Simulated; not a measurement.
# Molecular dynamics of GaNH₄O (part 1 of 5)

- system: GaNH₄O
- method: RKS PBE0/def2-SVP

It belongs to a series of runs on one base structure; here: dynamics from the highest image of the converged band. Figures and captions count atoms from 1; the log counts them from 0 in places.

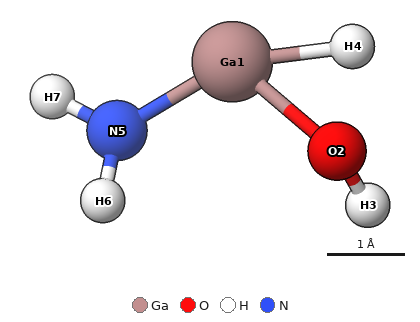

Figure 1. The starting structure (ball-and-stick view, seen at a tilt; atoms are numbered from 1 in the order of the input). Sticks mark near contacts. Bond lengths as drawn: Ga–H 1.62 Å, Ga–N 1.82 Å, Ga–O 1.98 Å, H–N 1.01 to 1.02 Å and H–O 0.97 Å.

### Results in brief

| quantity | value |
| --- | --- |
| outcome | finished |
| mean temperature over the second half | 2112 K |
| trajectory | 200 steps, 100 fs |
| ensemble | nve |
| temperature in the input | 300.0 K |
| time step | 0.5 fs |
| potential energy (last step) | −55959.6678 eV |
| mean-field energy (last step) | −55959.6678 eV |
| largest force (length of the vector) (last step) | 3.878 eV/Å |
| hardware | 1 thread of Arm Neoverse V1, 24 GiB of memory available, shared host |
| wall time | 10 min |
| peak memory | 0.15 GiB |

### Notes

So short a trajectory is not equilibrated.

### Input
```yaml
crystal:
  periodic: [false, false, false]
  atoms:
    - { symbol: Ga, position_ang: [0.259761, 0.274861, -0.498866] }
    - { symbol: O, position_ang: [0.62986, 0.019869, 1.427518] }
    - { symbol: H, position_ang: [0.525831, -0.853425, 1.836839] }
    - { symbol: H, position_ang: [1.631156, 0.12095, 0.34667] }
    - { symbol: "N", position_ang: [-1.486748, -0.006293, -0.911673] }
    - { symbol: H, position_ang: [-2.199352, -0.012565, -0.187324] }
    - { symbol: H, position_ang: [-1.887709, 0.175203, -1.824763] }
basis:
  gaussian: { orbitals: def2-SVP }
hamiltonian:
  xc: pbe0
md:
  timestep: 0.5
  n_steps: 200
  ensemble: nve
  temperature: 300.0
  initial_velocities: maxwell_boltzmann
  seed: 9189
```

Launched with:
```bash
dft run input.yaml --threads 1 --pin off --max-ram 2048MiB --backend cpu --events-out ev --progress --plain --runs-dir out
```

### Log
```
Engine: dft, aarch64-unknown-linux-gnu
Functional definition: PBE0
  parameter a = 0.25
  parameter kappa = 0.804
  parameter beta = 0.06672455060314922
  exchange = (1 - a)*pbe_x(kappa = kappa, mu = beta*pi^2/3) + a*exact_x
  correlation = pbe_c(beta = beta)
857 factors; integrals over basis functions are off by at most 3.8e-4 eV
mean field evaluation 1: about -55947.7777 eV, gradient 7.5e1 eV
mean field evaluation 2: about -55906.0224 eV, gradient 1.5e2 eV
mean field evaluation 4: about -55957.9392 eV, gradient 1.7e1 eV
mean field evaluation 8: about -55958.5507 eV, gradient 3.8e-1 eV
mean field evaluation 16: about -55958.5511 eV, gradient 9.3e-6 eV
mean field -55958.55109918 eV, -2056.4388228266 hartree, gradient 9.3e-6 eV, S^2 0.000000; 0 other end points of the search recorded, 0 dependent functions left out
the calculation of the forces begins
reference -55958.55112606 eV, -2056.4388238144 hartree; 25, 25 occupied and 55, 55 virtual orbitals, 857 factors
md step     0: t =     0.00 fs  T =   300.0 K  F+E_penalty+E_count = -55958.55109918 eV  E_kin = 0.193890 eV  conserved = -55958.35720918 eV  (28 SCF iters)
these checks for a lower state are left out or cut short: starts, cluster_reference, orbital_swaps, neighbouring_geometries, increment
857 factors; integrals over basis functions are off by at most 3.7e-4 eV
mean field -55958.54466406 eV, -2056.4385863405 hartree, gradient 8.0e-5 eV, S^2 0.000000; 0 other end points of the search recorded, 0 dependent functions left out
the calculation of the forces begins
reference -55958.54469084 eV, -2056.4385873246 hartree; 25, 25 occupied and 55, 55 virtual orbitals, 857 factors
md step     1: t =     0.50 fs  T =   290.2 K  F+E_penalty+E_count = -55958.54466406 eV  E_kin = 0.187547 eV  conserved = -55958.35711685 eV  (28 SCF iters)
[... from here on the SCF iterations and repeated set-up lines of each step are left out, up to the last step ...]
md step     2: t =     1.00 fs  T =   264.1 K  F+E_penalty+E_count = -55958.52742923 eV  E_kin = 0.170661 eV  conserved = -55958.35676824 eV  (28 SCF iters)
md step     3: t =     1.50 fs  T =   230.0 K  F+E_penalty+E_count = -55958.50496405 eV  E_kin = 0.148659 eV  conserved = -55958.35630547 eV  (28 SCF iters)
md step     4: t =     2.00 fs  T =   198.9 K  F+E_penalty+E_count = -55958.48449417 eV  E_kin = 0.128534 eV  conserved = -55958.35595979 eV  (28 SCF iters)
md step     5: t =     2.50 fs  T =   178.7 K  F+E_penalty+E_count = -55958.47139301 eV  E_kin = 0.115491 eV  conserved = -55958.35590226 eV  (28 SCF iters)
md step     6: t =     3.00 fs  T =   171.0 K  F+E_penalty+E_count = -55958.46663268 eV  E_kin = 0.110517 eV  conserved = -55958.35611578 eV  (28 SCF iters)
md step     7: t =     3.50 fs  T =   171.1 K  F+E_penalty+E_count = -55958.46701478 eV  E_kin = 0.110595 eV  conserved = -55958.35642018 eV  (28 SCF iters)
md step     8: t =     4.00 fs  T =   172.1 K  F+E_penalty+E_count = -55958.46784619 eV  E_kin = 0.111229 eV  conserved = -55958.35661765 eV  (28 SCF iters)
md step     9: t =     4.50 fs  T =   169.2 K  F+E_penalty+E_count = -55958.46595104 eV  E_kin = 0.109333 eV  conserved = -55958.35661809 eV  (28 SCF iters)
md step    10: t =     5.00 fs  T =   162.0 K  F+E_penalty+E_count = -55958.46113685 eV  E_kin = 0.104680 eV  conserved = -55958.35645656 eV  (28 SCF iters)
md step    11: t =     5.50 fs  T =   154.0 K  F+E_penalty+E_count = -55958.45575858 eV  E_kin = 0.099524 eV  conserved = -55958.35623474 eV  (28 SCF iters)
md step    12: t =     6.00 fs  T =   150.3 K  F+E_penalty+E_count = -55958.45318692 eV  E_kin = 0.097129 eV  conserved = -55958.35605750 eV  (28 SCF iters)
md step    13: t =     6.50 fs  T =   155.0 K  F+E_penalty+E_count = -55958.45615915 eV  E_kin = 0.100164 eV  conserved = -55958.35599553 eV  (28 SCF iters)
md step    14: t =     7.00 fs  T =   169.5 K  F+E_penalty+E_count = -55958.46561705 eV  E_kin = 0.109540 eV  conserved = -55958.35607707 eV  (29 SCF iters)
md step    15: t =     7.50 fs  T =   191.8 K  F+E_penalty+E_count = -55958.48022890 eV  E_kin = 0.123941 eV  conserved = -55958.35628821 eV  (29 SCF iters)
md step    16: t =     8.00 fs  T =   216.7 K  F+E_penalty+E_count = -55958.49660495 eV  E_kin = 0.140028 eV  conserved = -55958.35657710 eV  (29 SCF iters)
md step    17: t =     8.50 fs  T =   237.2 K  F+E_penalty+E_count = -55958.51015749 eV  E_kin = 0.153299 eV  conserved = -55958.35685808 eV  (28 SCF iters)
md step    18: t =     9.00 fs  T =   246.8 K  F+E_penalty+E_count = -55958.51651431 eV  E_kin = 0.159495 eV  conserved = -55958.35701944 eV  (28 SCF iters)
md step    19: t =     9.50 fs  T =   241.8 K  F+E_penalty+E_count = -55958.51325375 eV  E_kin = 0.156287 eV  conserved = -55958.35696627 eV  (29 SCF iters)
md step    20: t =    10.00 fs  T =   223.9 K  F+E_penalty+E_count = -55958.50135820 eV  E_kin = 0.144687 eV  conserved = -55958.35667157 eV  (28 SCF iters)
md step    21: t =    10.50 fs  T =   200.1 K  F+E_penalty+E_count = -55958.48553212 eV  E_kin = 0.129302 eV  conserved = -55958.35622980 eV  (28 SCF iters)
md step    22: t =    11.00 fs  T =   180.8 K  F+E_penalty+E_count = -55958.47266608 eV  E_kin = 0.116825 eV  conserved = -55958.35584088 eV  (28 SCF iters)
md step    23: t =    11.50 fs  T =   175.0 K  F+E_penalty+E_count = -55958.46877526 eV  E_kin = 0.113079 eV  conserved = -55958.35569633 eV  (28 SCF iters)
md step    24: t =    12.00 fs  T =   186.1 K  F+E_penalty+E_count = -55958.47613233 eV  E_kin = 0.120293 eV  conserved = -55958.35583970 eV  (29 SCF iters)
md step    25: t =    12.50 fs  T =   211.2 K  F+E_penalty+E_count = -55958.49261909 eV  E_kin = 0.136486 eV  conserved = -55958.35613327 eV  (28 SCF iters)
md step    26: t =    13.00 fs  T =   243.5 K  F+E_penalty+E_count = -55958.51376747 eV  E_kin = 0.157400 eV  conserved = -55958.35636759 eV  (28 SCF iters)
md step    27: t =    13.50 fs  T =   277.8 K  F+E_penalty+E_count = -55958.53591851 eV  E_kin = 0.179515 eV  conserved = -55958.35640325 eV  (28 SCF iters)
md step    28: t =    14.00 fs  T =   312.8 K  F+E_penalty+E_count = -55958.55841069 eV  E_kin = 0.202182 eV  conserved = -55958.35622901 eV  (28 SCF iters)
md step    29: t =    14.50 fs  T =   352.7 K  F+E_penalty+E_count = -55958.58385573 eV  E_kin = 0.227927 eV  conserved = -55958.35592884 eV  (28 SCF iters)
md step    30: t =    15.00 fs  T =   404.3 K  F+E_penalty+E_count = -55958.61691196 eV  E_kin = 0.261294 eV  conserved = -55958.35561843 eV  (28 SCF iters)
md step    31: t =    15.50 fs  T =   475.2 K  F+E_penalty+E_count = -55958.66249734 eV  E_kin = 0.307100 eV  conserved = -55958.35539695 eV  (28 SCF iters)
md step    32: t =    16.00 fs  T =   570.8 K  F+E_penalty+E_count = -55958.72420634 eV  E_kin = 0.368880 eV  conserved = -55958.35532589 eV  (31 SCF iters)
md step    33: t =    16.50 fs  T =   693.0 K  F+E_penalty+E_count = -55958.80331115 eV  E_kin = 0.447888 eV  conserved = -55958.35542345 eV  (28 SCF iters)
md step    34: t =    17.00 fs  T =   839.9 K  F+E_penalty+E_count = -55958.89846718 eV  E_kin = 0.542802 eV  conserved = -55958.35566506 eV  (30 SCF iters)
md step    35: t =    17.50 fs  T =  1005.9 K  F+E_penalty+E_count = -55959.00612411 eV  E_kin = 0.650139 eV  conserved = -55958.35598537 eV  (27 SCF iters)
md step    36: t =    18.00 fs  T =  1184.1 K  F+E_penalty+E_count = -55959.12158791 eV  E_kin = 0.765301 eV  conserved = -55958.35628652 eV  (30 SCF iters)
md step    37: t =    18.50 fs  T =  1367.9 K  F+E_penalty+E_count = -55959.24056941 eV  E_kin = 0.884104 eV  conserved = -55958.35646496 eV  (30 SCF iters)
md step    38: t =    19.00 fs  T =  1554.0 K  F+E_penalty+E_count = -55959.36079029 eV  E_kin = 1.004336 eV  conserved = -55958.35645380 eV  (30 SCF iters)
md step    39: t =    19.50 fs  T =  1743.2 K  F+E_penalty+E_count = -55959.48291320 eV  E_kin = 1.126628 eV  conserved = -55958.35628555 eV  (30 SCF iters)
md step    40: t =    20.00 fs  T =  1940.0 K  F+E_penalty+E_count = -55959.60993786 eV  E_kin = 1.253825 eV  conserved = -55958.35611278 eV  (28 SCF iters)
md step    41: t =    20.50 fs  T =  2148.7 K  F+E_penalty+E_count = -55959.74483586 eV  E_kin = 1.388695 eV  conserved = -55958.35614099 eV  (30 SCF iters)
md step    42: t =    21.00 fs  T =  2368.9 K  F+E_penalty+E_count = -55959.88748539 eV  E_kin = 1.530993 eV  conserved = -55958.35649192 eV  (28 SCF iters)
md step    43: t =    21.50 fs  T =  2592.9 K  F+E_penalty+E_count = -55960.03292772 eV  E_kin = 1.675822 eV  conserved = -55958.35710579 eV  (30 SCF iters)
md step    44: t =    22.00 fs  T =  2807.6 K  F+E_penalty+E_count = -55960.17231293 eV  E_kin = 1.814528 eV  conserved = -55958.35778449 eV  (30 SCF iters)
md step    45: t =    22.50 fs  T =  2997.9 K  F+E_penalty+E_count = -55960.29589472 eV  E_kin = 1.937570 eV  conserved = -55958.35832496 eV  (30 SCF iters)
md step    46: t =    23.00 fs  T =  3152.6 K  F+E_penalty+E_count = -55960.39612530 eV  E_kin = 2.037507 eV  conserved = -55958.35861855 eV  (26 SCF iters)
md step    47: t =    23.50 fs  T =  3265.7 K  F+E_penalty+E_count = -55960.46930648 eV  E_kin = 2.110636 eV  conserved = -55958.35867056 eV  (26 SCF iters)
md step    48: t =    24.00 fs  T =  3337.4 K  F+E_penalty+E_count = -55960.51551044 eV  E_kin = 2.156960 eV  conserved = -55958.35855068 eV  (26 SCF iters)
md step    49: t =    24.50 fs  T =  3371.6 K  F+E_penalty+E_count = -55960.53742650 eV  E_kin = 2.179079 eV  conserved = -55958.35834741 eV  (26 SCF iters)
md step    50: t =    25.00 fs  T =  3374.2 K  F+E_penalty+E_count = -55960.53888432 eV  E_kin = 2.180746 eV  conserved = -55958.35813867 eV  (27 SCF iters)
md step    51: t =    25.50 fs  T =  3350.8 K  F+E_penalty+E_count = -55960.52357099 eV  E_kin = 2.165592 eV  conserved = -55958.35797915 eV  (25 SCF iters)
md step    52: t =    26.00 fs  T =  3305.4 K  F+E_penalty+E_count = -55960.49419171 eV  E_kin = 2.136303 eV  conserved = -55958.35788858 eV  (24 SCF iters)
md step    53: t =    26.50 fs  T =  3240.5 K  F+E_penalty+E_count = -55960.45219820 eV  E_kin = 2.094344 eV  conserved = -55958.35785373 eV  (25 SCF iters)
md step    54: t =    27.00 fs  T =  3156.8 K  F+E_penalty+E_count = -55960.39808209 eV  E_kin = 2.040255 eV  conserved = -55958.35782712 eV  (25 SCF iters)
md step    55: t =    27.50 fs  T =  3055.0 K  F+E_penalty+E_count = -55960.33219851 eV  E_kin = 1.974458 eV  conserved = -55958.35774083 eV  (24 SCF iters)
md step    56: t =    28.00 fs  T =  2937.3 K  F+E_penalty+E_count = -55960.25591150 eV  E_kin = 1.898387 eV  conserved = -55958.35752457 eV  (25 SCF iters)
md step    57: t =    28.50 fs  T =  2809.0 K  F+E_penalty+E_count = -55960.17264089 eV  E_kin = 1.815477 eV  conserved = -55958.35716342 eV  (26 SCF iters)
md step    58: t =    29.00 fs  T =  2678.8 K  F+E_penalty+E_count = -55960.08803544 eV  E_kin = 1.731299 eV  conserved = -55958.35673645 eV  (26 SCF iters)
md step    59: t =    29.50 fs  T =  2556.5 K  F+E_penalty+E_count = -55960.00868706 eV  E_kin = 1.652283 eV  conserved = -55958.35640401 eV  (26 SCF iters)
md step    60: t =    30.00 fs  T =  2449.9 K  F+E_penalty+E_count = -55959.93968795 eV  E_kin = 1.583381 eV  conserved = -55958.35630706 eV  (26 SCF iters)
md step    61: t =    30.50 fs  T =  2361.2 K  F+E_penalty+E_count = -55959.88253169 eV  E_kin = 1.526075 eV  conserved = -55958.35645659 eV  (26 SCF iters)
md step    62: t =    31.00 fs  T =  2287.2 K  F+E_penalty+E_count = -55959.83494449 eV  E_kin = 1.478220 eV  conserved = -55958.35672453 eV  (27 SCF iters)
md step    63: t =    31.50 fs  T =  2221.6 K  F+E_penalty+E_count = -55959.79277885 eV  E_kin = 1.435835 eV  conserved = -55958.35694376 eV  (26 SCF iters)
md step    64: t =    32.00 fs  T =  2159.3 K  F+E_penalty+E_count = -55959.75253986 eV  E_kin = 1.395526 eV  conserved = -55958.35701430 eV  (26 SCF iters)
md step    65: t =    32.50 fs  T =  2098.2 K  F+E_penalty+E_count = -55959.71296916 eV  E_kin = 1.356035 eV  conserved = -55958.35693435 eV  (26 SCF iters)
md step    66: t =    33.00 fs  T =  2039.9 K  F+E_penalty+E_count = -55959.67515397 eV  E_kin = 1.318387 eV  conserved = -55958.35676731 eV  (25 SCF iters)
md step    67: t =    33.50 fs  T =  1988.3 K  F+E_penalty+E_count = -55959.64160340 eV  E_kin = 1.285010 eV  conserved = -55958.35659313 eV  (26 SCF iters)
md step    68: t =    34.00 fs  T =  1947.3 K  F+E_penalty+E_count = -55959.61500951 eV  E_kin = 1.258532 eV  conserved = -55958.35647757 eV  (26 SCF iters)
md step    69: t =    34.50 fs  T =  1919.7 K  F+E_penalty+E_count = -55959.59718580 eV  E_kin = 1.240722 eV  conserved = -55958.35646384 eV  (26 SCF iters)
md step    70: t =    35.00 fs  T =  1905.9 K  F+E_penalty+E_count = -55959.58836125 eV  E_kin = 1.231788 eV  conserved = -55958.35657339 eV  (25 SCF iters)
md step    71: t =    35.50 fs  T =  1903.2 K  F+E_penalty+E_count = -55959.58684065 eV  E_kin = 1.230034 eV  conserved = -55958.35680677 eV  (26 SCF iters)
md step    72: t =    36.00 fs  T =  1906.1 K  F+E_penalty+E_count = -55959.58903392 eV  E_kin = 1.231896 eV  conserved = -55958.35713758 eV  (26 SCF iters)
md step    73: t =    36.50 fs  T =  1906.9 K  F+E_penalty+E_count = -55959.58993616 eV  E_kin = 1.232433 eV  conserved = -55958.35750347 eV  (26 SCF iters)
md step    74: t =    37.00 fs  T =  1897.5 K  F+E_penalty+E_count = -55959.58415287 eV  E_kin = 1.226339 eV  conserved = -55958.35781391 eV  (26 SCF iters)
md step    75: t =    37.50 fs  T =  1871.2 K  F+E_penalty+E_count = -55959.56733271 eV  E_kin = 1.209349 eV  conserved = -55958.35798391 eV  (26 SCF iters)
md step    76: t =    38.00 fs  T =  1824.9 K  F+E_penalty+E_count = -55959.53743701 eV  E_kin = 1.179441 eV  conserved = -55958.35799609 eV  (26 SCF iters)
md step    77: t =    38.50 fs  T =  1759.3 K  F+E_penalty+E_count = -55959.49496369 eV  E_kin = 1.137031 eV  conserved = -55958.35793266 eV  (26 SCF iters)
md step    78: t =    39.00 fs  T =  1676.9 K  F+E_penalty+E_count = -55959.44169811 eV  E_kin = 1.083770 eV  conserved = -55958.35792806 eV  (26 SCF iters)
md step    79: t =    39.50 fs  T =  1579.3 K  F+E_penalty+E_count = -55959.37874711 eV  E_kin = 1.020697 eV  conserved = -55958.35804961 eV  (26 SCF iters)
md step    80: t =    40.00 fs  T =  1466.0 K  F+E_penalty+E_count = -55959.30564461 eV  E_kin = 0.947456 eV  conserved = -55958.35818844 eV  (26 SCF iters)
md step    81: t =    40.50 fs  T =  1336.6 K  F+E_penalty+E_count = -55959.22194116 eV  E_kin = 0.863838 eV  conserved = -55958.35810308 eV  (26 SCF iters)
md step    82: t =    41.00 fs  T =  1196.2 K  F+E_penalty+E_count = -55959.13070319 eV  E_kin = 0.773133 eV  conserved = -55958.35756981 eV  (26 SCF iters)
md step    83: t =    41.50 fs  T =  1060.1 K  F+E_penalty+E_count = -55959.04167434 eV  E_kin = 0.685120 eV  conserved = -55958.35655392 eV  (27 SCF iters)
md step    84: t =    42.00 fs  T =   953.5 K  F+E_penalty+E_count = -55958.97155439 eV  E_kin = 0.616250 eV  conserved = -55958.35530465 eV  (24 SCF iters)
md step    85: t =    42.50 fs  T =   906.4 K  F+E_penalty+E_count = -55958.94008757 eV  E_kin = 0.585797 eV  conserved = -55958.35429101 eV  (25 SCF iters)
md step    86: t =    43.00 fs  T =   942.3 K  F+E_penalty+E_count = -55958.96298725 eV  E_kin = 0.609005 eV  conserved = -55958.35398196 eV  (26 SCF iters)
md step    87: t =    43.50 fs  T =  1068.3 K  F+E_penalty+E_count = -55959.04501868 eV  E_kin = 0.690446 eV  conserved = -55958.35457262 eV  (24 SCF iters)
md step    88: t =    44.00 fs  T =  1270.7 K  F+E_penalty+E_count = -55959.17712717 eV  E_kin = 0.821253 eV  conserved = -55958.35587466 eV  (26 SCF iters)
md step    89: t =    44.50 fs  T =  1519.0 K  F+E_penalty+E_count = -55959.33915484 eV  E_kin = 0.981700 eV  conserved = -55958.35745520 eV  (25 SCF iters)
md step    90: t =    45.00 fs  T =  1775.2 K  F+E_penalty+E_count = -55959.50620230 eV  E_kin = 1.147318 eV  conserved = -55958.35888380 eV  (26 SCF iters)
md step    91: t =    45.50 fs  T =  2004.1 K  F+E_penalty+E_count = -55959.65513927 eV  E_kin = 1.295252 eV  conserved = -55958.35988727 eV  (26 SCF iters)
md step    92: t =    46.00 fs  T =  2179.5 K  F+E_penalty+E_count = -55959.76895479 eV  E_kin = 1.408596 eV  conserved = -55958.36035861 eV  (26 SCF iters)
md step    93: t =    46.50 fs  T =  2287.5 K  F+E_penalty+E_count = -55959.83868957 eV  E_kin = 1.478397 eV  conserved = -55958.36029222 eV  (26 SCF iters)
md step    94: t =    47.00 fs  T =  2327.1 K  F+E_penalty+E_count = -55959.86375716 eV  E_kin = 1.504004 eV  conserved = -55958.35975283 eV  (25 SCF iters)
md step    95: t =    47.50 fs  T =  2308.7 K  F+E_penalty+E_count = -55959.85102557 eV  E_kin = 1.492126 eV  conserved = -55958.35889967 eV  (26 SCF iters)
md step    96: t =    48.00 fs  T =  2250.3 K  F+E_penalty+E_count = -55959.81237822 eV  E_kin = 1.454391 eV  conserved = -55958.35798685 eV  (26 SCF iters)
md step    97: t =    48.50 fs  T =  2171.7 K  F+E_penalty+E_count = -55959.76087558 eV  E_kin = 1.403599 eV  conserved = -55958.35727698 eV  (25 SCF iters)
md step    98: t =    49.00 fs  T =  2088.6 K  F+E_penalty+E_count = -55959.70680285 eV  E_kin = 1.349892 eV  conserved = -55958.35691052 eV  (25 SCF iters)
md step    99: t =    49.50 fs  T =  2009.4 K  F+E_penalty+E_count = -55959.65551360 eV  E_kin = 1.298674 eV  conserved = -55958.35683997 eV  (26 SCF iters)
md step   100: t =    50.00 fs  T =  1935.9 K  F+E_penalty+E_count = -55959.60803987 eV  E_kin = 1.251147 eV  conserved = -55958.35689298 eV  (26 SCF iters)
md step   101: t =    50.50 fs  T =  1867.0 K  F+E_penalty+E_count = -55959.56357174 eV  E_kin = 1.206669 eV  conserved = -55958.35690266 eV  (27 SCF iters)
md step   102: t =    51.00 fs  T =  1802.8 K  F+E_penalty+E_count = -55959.52195541 eV  E_kin = 1.165169 eV  conserved = -55958.35678644 eV  (27 SCF iters)
md step   103: t =    51.50 fs  T =  1746.0 K  F+E_penalty+E_count = -55959.48498374 eV  E_kin = 1.128434 eV  conserved = -55958.35655017 eV  (27 SCF iters)
md step   104: t =    52.00 fs  T =  1702.1 K  F+E_penalty+E_count = -55959.45634246 eV  E_kin = 1.100089 eV  conserved = -55958.35625351 eV  (28 SCF iters)
md step   105: t =    52.50 fs  T =  1678.3 K  F+E_penalty+E_count = -55959.44068307 eV  E_kin = 1.084706 eV  conserved = -55958.35597726 eV  (27 SCF iters)
md step   106: t =    53.00 fs  T =  1681.2 K  F+E_penalty+E_count = -55959.44233906 eV  E_kin = 1.086540 eV  conserved = -55958.35579857 eV  (26 SCF iters)
md step   107: t =    53.50 fs  T =  1714.8 K  F+E_penalty+E_count = -55959.46408158 eV  E_kin = 1.108307 eV  conserved = -55958.35577454 eV  (27 SCF iters)
md step   108: t =    54.00 fs  T =  1779.8 K  F+E_penalty+E_count = -55959.50621634 eV  E_kin = 1.150293 eV  conserved = -55958.35592351 eV  (27 SCF iters)
md step   109: t =    54.50 fs  T =  1872.3 K  F+E_penalty+E_count = -55959.56630990 eV  E_kin = 1.210098 eV  conserved = -55958.35621148 eV  (26 SCF iters)
md step   110: t =    55.00 fs  T =  1985.5 K  F+E_penalty+E_count = -55959.63975491 eV  E_kin = 1.283204 eV  conserved = -55958.35655109 eV  (26 SCF iters)
```
